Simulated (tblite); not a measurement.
## Frequency calculation, with input and output: C8H9ClOSi

C8H9ClOSi, computed with GFN2-xTB harmonic vibrations, gas phase (tblite 0.8.0).

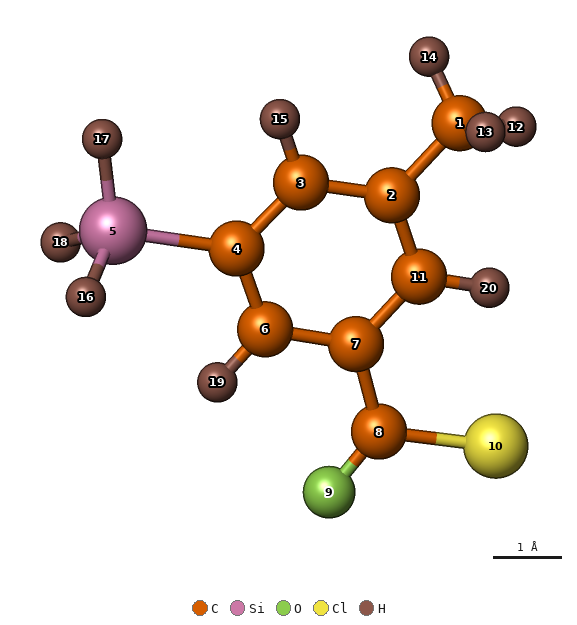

Fig. 1: The structure as given in the input (ball-and-stick view, seen at a tilt; atoms are numbered from 1 in the order of the input).

The input:
```
{"job": {"kind": "ir", "xc": "GFN2-xTB", "basis": "xTB"}, "charge": 0, "multiplicity": 1}
C     -1.992718    -2.053958    -0.363096
C     -1.030356    -0.912311    -0.244722
C      0.341579    -1.139440    -0.236133
C      1.263996    -0.106012    -0.107425
Si     3.128820    -0.425045    -0.091944
C      0.778530     1.187038     0.015886
C     -0.594675     1.445254     0.012560
C     -1.000160     2.841889     0.150388
O     -0.292807     3.791405     0.269077
Cl    -2.761223     3.103553     0.135537
C     -1.493652     0.387785    -0.118069
H     -2.913917    -1.736331    -0.844864
H     -2.242658    -2.430430     0.629191
H     -1.557336    -2.870920    -0.933299
H      0.701999    -2.154094    -0.333978
H      3.662607    -0.001748     1.203185
H      3.348653    -1.858759    -0.290496
H      3.744181     0.341388    -1.175564
H      1.458944     2.019748     0.116062
H     -2.554954     0.581669    -0.120786
```

The first line tells a small driver script what to run in tblite; the rest is the geometry in Å.

Machine: 1 CPU thread, shared host.

Launched with:
```bash
OMP_NUM_THREADS=1 python <driver script> task.json out
```

What the program printed:
```
mode    cm-1     km/mol
  1     -17.4      0.56
  2     -11.2      0.26
  3      19.9      0.29
  4     107.3      0.16
  5     123.6      1.29
  6     152.8      0.85
  7     175.1      0.15
  8     197.0      0.29
  9     276.9      2.70
 10     353.0      5.48
 11     396.3     16.71
 12     405.5      0.25
 13     432.0      0.09
 14     446.9     12.49
 15     499.3      1.69
 16     517.9      4.57
 17     556.8     49.58
 18     563.2     62.28
 19     638.0      6.53
 20     672.4     13.37
 21     706.3    202.31
 22     772.9    166.68
 23     775.9    160.09
 24     786.2    398.62
 25     824.5      1.95
 26     886.4      3.15
 27     892.7    223.35
 28     911.8      0.44
 29     982.6     62.33
 30     993.1     15.29
 31    1023.5     11.20
 32    1031.8     10.88
 33    1157.7    107.12
 34    1176.9     23.68
 35    1253.0      2.06
 36    1281.0     63.88
 37    1328.5      3.20
 38    1403.2      6.63
 39    1411.4     38.06
 40    1441.8     19.75
 41    1479.6      3.15
 42    1480.0      2.69
 43    1565.3     60.41
 44    1581.0      4.04
 45    1787.8    394.55
 46    2262.5    273.62
 47    2268.6    319.59
 48    2272.1    230.19
 49    3002.5     18.18
 50    3043.1     16.14
 51    3045.7     17.04
 52    3070.0     30.79
 53    3087.2      7.25
 54    3102.8     12.47
```

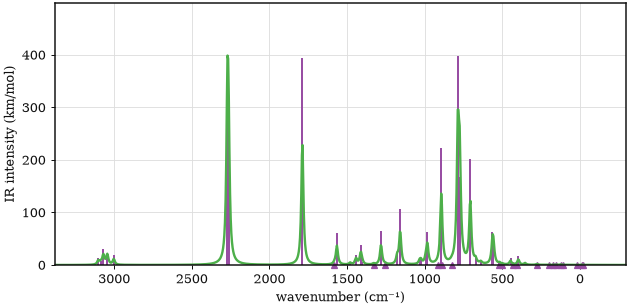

Fig. 2: Harmonic infrared spectrum, unscaled: sticks (degenerate modes added up, dark ones marked on the axis) with a Lorentzian envelope of 16 cm⁻¹ full width, scaled to the tallest stick; imaginary modes are drawn at negative wavenumbers. 54 modes from 17i to 3103 cm⁻¹, 2 imaginary beyond 8i (17i, 11i cm⁻¹): not a minimum. The strongest line is at 786 cm⁻¹ (399 km/mol).

Results in brief:

- outcome: converged
- total energy: −872.4032 eV
- zero-point energy: 86.6650 kcal/mol
- wall time: 0.92 s
- peak memory: 0.17 GiB

Hardware used: one thread of Arm Neoverse V2. The machine was shared with other jobs.
